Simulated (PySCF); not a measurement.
Single-point calculation, with input and output: CHClSi

CHClSi, computed with RKS PBE0-D4/def2-TZVPP, density fitting (PySCF 2.14.0).

The geometry comes from this level: PBE0-D4/def2-TZVP.

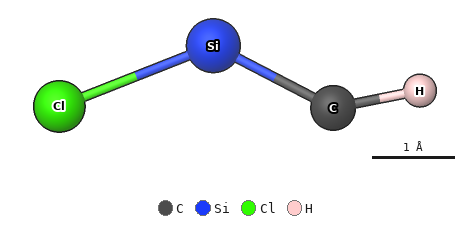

Fig. 1: The structure as given in the input (ball-and-stick view, seen at a tilt).

## Input file
```python
import json, numpy as np
from pyscf import gto, scf, dft, mp, cc
EV, BOHR = 27.211386245988, 0.529177210903
mol = gto.M(atom="""
C 0.375195 0.854635 0.084748
Si -0.626387 -0.457919 0.040476
Cl -0.247656 -2.388216 -0.445660
H 0.362315 1.912922 0.307475
""", basis="def2-tzvpp", charge=0, spin=0, max_memory=4335, verbose=0)
def mean_field(mol, dm=None):
    mf = dft.RKS(mol, xc="pbe0").density_fit()
    mf.conv_tol = 1e-9; mf.grids.level = 4
    mf.kernel(dm0=dm)
    if not mf.converged: mf = mf.newton().run(mf.mo_coeff, mf.mo_occ)
    assert mf.converged
    return mf
def d4(mol):
    from pyscf.dispersion.dftd4 import DFTD4Dispersion
    real = gto.M(atom=[(mol.atom_pure_symbol(i), mol.atom_coord(i)) for i in range(4)], unit='B', charge=mol.charge, spin=None, basis='def2-svp', verbose=0)
    r = DFTD4Dispersion(real, xc="pbe0", atm=True).get_dispersion(grad=True); return r["energy"], r["gradient"]
def energy_and_gradient(mol, dm=None):
    mf = mean_field(mol, dm); e, g = d4(mol)
    return mf, (mf.e_tot + e) * EV, (mf.nuc_grad_method().kernel()[:4] + g) * EV / BOHR
out = {}
mf = mean_field(mol); e = d4(mol)[0]
out.update(energy=(mf.e_tot + e) * EV, converged=True, dispersion=e * EV)
out['s2'] = mf.spin_square()[0]; out['nelec'] = mol.nelec
print(f"Total energy {out['energy']:.6f} eV, <S^2> {out['s2']:.4f}")
json.dump(out, open("out.json", "w"), default=float)
```

Run as:
```bash
OMP_NUM_THREADS=2 python run.py
```

## The program's output
```
Total energy -21442.710854 eV, <S^2> 0.0000
```

## Summary

- outcome: converged
- total energy: −21442.7109 eV
- dispersion energy: −0.0756 eV
- hardware: 2 threads of Arm Neoverse V1, 23 GiB of memory available, shared host
- wall time: 6.6 s (CPU time 12 s)
- peak memory: 0.52 GiB
